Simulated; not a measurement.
Frequency calculation, with input and output: C4H14N2Si

C4H14N2Si, computed with HF/3-21G, RHF.

The geometry was optimised with HF/3-21G. Figures and captions count atoms from 1; the log counts them from 0 in places.

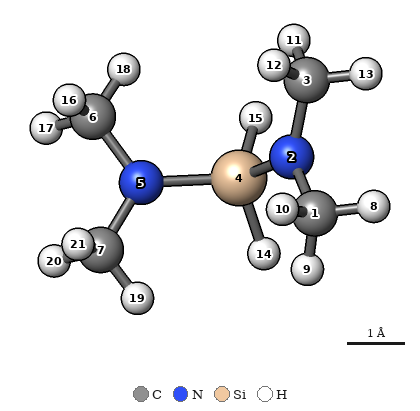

The input geometry (ball-and-stick view, seen at a tilt; atoms are numbered from 1 in the order of the input). Bond lengths as drawn: C–H 1.08 to 1.09 Å, C–N 1.46 Å, H–Si 1.49 Å and N–Si 1.74 Å.

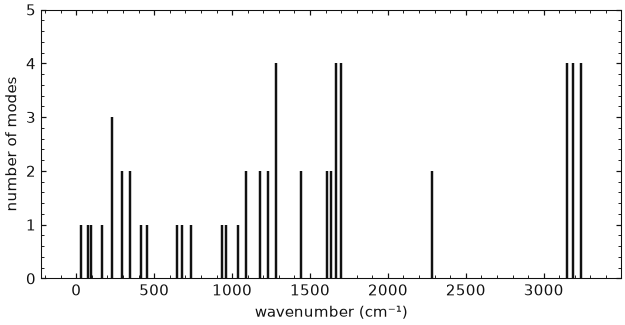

Harmonic vibrational wavenumbers from the force constants; neighbouring modes closer than 15 cm⁻¹ are counted in one stick. 57 modes from 32 to 3243 cm⁻¹, none imaginary.

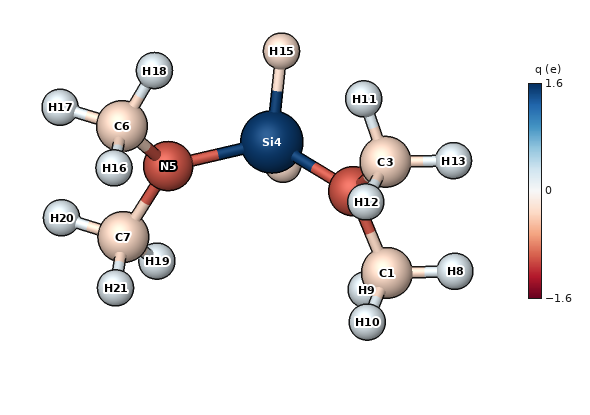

Mulliken charges, as the colour of each atom (ball-and-stick view, seen at a tilt; atoms are numbered from 1 in the order of the input). By element: C −0.32, N −0.99, Si +1.51 and H −0.26 to +0.19 e.

These pictures come from the run below.

Input:
```yaml
crystal:
  periodic: [false, false, false]
  atoms:
    - {symbol: C, position_ang: [1.455484, -1.332279, -1.510467]}
    - {symbol: "N", position_ang: [0.145156, -0.699442, -1.353846]}
    - {symbol: C, position_ang: [-0.197856, 0.181640, -2.470957]}
    - {symbol: Si, position_ang: [-0.787453, -0.784732, 0.117331]}
    - {symbol: "N", position_ang: [-0.492662, 0.353141, 1.405647]}
    - {symbol: C, position_ang: [-1.104801, 1.681506, 1.457808]}
    - {symbol: C, position_ang: [0.546009, 0.165561, 2.419487]}
    - {symbol: H, position_ang: [1.505980, -1.868763, -2.454564]}
    - {symbol: H, position_ang: [1.630369, -2.044786, -0.712776]}
    - {symbol: H, position_ang: [2.262988, -0.602187, -1.496943]}
    - {symbol: H, position_ang: [-1.209219, 0.555714, -2.362310]}
    - {symbol: H, position_ang: [0.474912, 1.035149, -2.536009]}
    - {symbol: H, position_ang: [-0.141474, -0.360598, -3.411436]}
    - {symbol: H, position_ang: [-0.519048, -2.128169, 0.691960]}
    - {symbol: H, position_ang: [-2.203132, -0.584756, -0.286333]}
    - {symbol: H, position_ang: [-0.390546, 2.467225, 1.217461]}
    - {symbol: H, position_ang: [-1.496247, 1.878779, 2.452560]}
    - {symbol: H, position_ang: [-1.928599, 1.747312, 0.756669]}
    - {symbol: H, position_ang: [0.907092, -0.856236, 2.408047]}
    - {symbol: H, position_ang: [0.148071, 0.368164, 3.410596]}
    - {symbol: H, position_ang: [1.394997, 0.827746, 2.258056]}
basis:
  gaussian:
    orbitals: 3-21G.json
hamiltonian:
  xc: hf
phonons:
  temperatures: {t_min: 298.15, t_max: 298.15, t_step: 1}
```

Command:
```bash
dft run job.yaml --threads 1 --pin off --max-ram 3480MiB --events-out events.jsonl --progress --plain --runs-dir runs
```

The program's output:
```
Functional definition: HF
  name "HF"
  exchange = exact_x
  correlation = 0
1291 factors; integrals over basis functions are off by at most 5.2e-4 eV
mean field evaluation 1: about -15085.2502 eV, gradient 3.1e1 eV
mean field evaluation 2: about -15085.2409 eV, gradient 3.1e1 eV
mean field evaluation 4: about -15087.6649 eV, gradient 4.1e0 eV
mean field evaluation 8: about -15087.7015 eV, gradient 3.2e-2 eV
mean field -15087.70153290 eV, -554.4628045225 hartree, gradient 2.2e-5 eV, S^2 0.000000; 0 other end points of the search recorded, 0 dependent functions left out
the calculation of the forces begins
reference -15087.70153290 eV, -554.4628045225 hartree; 33, 33 occupied and 62, 62 virtual orbitals, 1291 factors
these checks for a lower state are left out or cut short: stability, starts, cluster_reference, orbital_swaps, neighbouring_geometries, increment
1291 factors; integrals over basis functions are off by at most 5.2e-4 eV
mean field evaluation 16: about -15087.7014 eV, gradient 2.7e-6 eV
mean field -15087.70136936 eV, -554.4627985126 hartree, gradient 2.7e-6 eV, S^2 0.000000; 0 other end points of the search recorded, 0 dependent functions left out
[... from here on the field's lines of each further geometry are left out, up to the last ...]
the calculation of the forces begins
reference -15087.70151011 eV, -554.4628036852 hartree; 33, 33 occupied and 62, 62 virtual orbitals, 1291 factors
these checks for a lower state are left out or cut short: stability, starts, cluster_reference, orbital_swaps, neighbouring_geometries, increment
1291 factors; integrals over basis functions are off by at most 5.2e-4 eV
mean field -15087.70150919 eV, -554.4628036515 hartree, gradient 2.7e-6 eV, S^2 0.000000; 0 other end points of the search recorded, 0 dependent functions left out
the calculation of the forces begins
reference -15087.70150919 eV, -554.4628036515 hartree; 33, 33 occupied and 62, 62 virtual orbitals, 1291 factors
Total energy: -15087.70153290 eV, -554.4628045225 hartree
Atom 0 at     1.455484    -1.332279    -1.510467 Å, force    -0.000359    -0.000213     0.000185 eV/Å
Atom 1 at     0.145156    -0.699442    -1.353846 Å, force     0.000826     0.000067    -0.000268 eV/Å
Atom 2 at    -0.197856     0.181640    -2.470957 Å, force    -0.000349     0.000519    -0.000238 eV/Å
Atom 3 at    -0.787453    -0.784732     0.117331 Å, force    -0.000458    -0.001159     0.000395 eV/Å
Atom 4 at    -0.492662     0.353141     1.405647 Å, force    -0.000372     0.001064    -0.000048 eV/Å
Atom 5 at    -1.104801     1.681506     1.457808 Å, force    -0.000169    -0.000296    -0.000104 eV/Å
Atom 6 at     0.546009     0.165561     2.419487 Å, force     0.000614    -0.000248     0.000035 eV/Å
Atom 7 at     1.505980    -1.868763    -2.454564 Å, force    -0.000026     0.000073     0.000104 eV/Å
Atom 8 at     1.630369    -2.044786    -0.712776 Å, force     0.000122    -0.000071    -0.000042 eV/Å
Atom 9 at     2.262988    -0.602187    -1.496943 Å, force     0.000053     0.000093    -0.000016 eV/Å
Atom 10 at    -1.209219     0.555714    -2.362310 Å, force     0.000491    -0.000127    -0.000280 eV/Å
Atom 11 at     0.474912     1.035149    -2.536009 Å, force    -0.000442    -0.000388    -0.000103 eV/Å
Atom 12 at    -0.141474    -0.360598    -3.411436 Å, force     0.000008     0.000378     0.000234 eV/Å
Atom 13 at    -0.519048    -2.128169     0.691960 Å, force    -0.000047     0.000045     0.000157 eV/Å
Atom 14 at    -2.203132    -0.584756    -0.286333 Å, force     0.000161     0.000226    -0.000124 eV/Å
Atom 15 at    -0.390546     2.467225     1.217461 Å, force     0.000095     0.000060     0.000065 eV/Å
Atom 16 at    -1.496247     1.878779     2.452560 Å, force     0.000040    -0.000127    -0.000050 eV/Å
Atom 17 at    -1.928599     1.747312     0.756669 Å, force    -0.000073     0.000143     0.000033 eV/Å
Atom 18 at     0.907092    -0.856236     2.408047 Å, force    -0.000037     0.000488     0.000156 eV/Å
Atom 19 at     0.148071     0.368164     3.410596 Å, force     0.000310    -0.000079    -0.000266 eV/Å
Atom 20 at     1.394997     0.827746     2.258056 Å, force    -0.000388    -0.000448     0.000175 eV/Å
Dipole moment:     0.199726     0.199047    -0.029757 e Å
Vibrations: 32.33 75.42 95.75 166.22 221.52 229.73 233.22 287.31 294.08 340.30 349.82 417.35 453.80 649.15 680.23 733.30 932.01 958.90 1039.53 1083.14 1094.01 1177.68 1178.77 1231.60 1231.74 1278.49 1282.61 1283.59 1284.56 1439.20 1449.30 1607.32 1609.78 1636.48 1638.90 1663.33 1665.82 1672.11 1674.70 1692.27 1694.01 1706.78 1708.70 2279.84 2280.57 3145.07 3145.82 3150.16 3153.53 3187.48 3187.51 3188.02 3189.11 3239.24 3241.02 3242.22 3243.40 cm⁻¹, zero-point energy 5.334287 eV
```

Key numbers:

```csv
quantity,value
outcome,converged
total energy,−554.462805 hartree
basis functions,95
largest force,0.001 eV/Å
zero-point energy,0.196031 hartree
dipole moment,1.36 D
"wavenumbers, lowest and highest",32 and 3243 cm⁻¹
hardware,"1 thread of AMD EPYC (Zen 5), 64 GiB of memory available, shared host"
wall time,2.3 min
peak memory,0.25 GiB
```
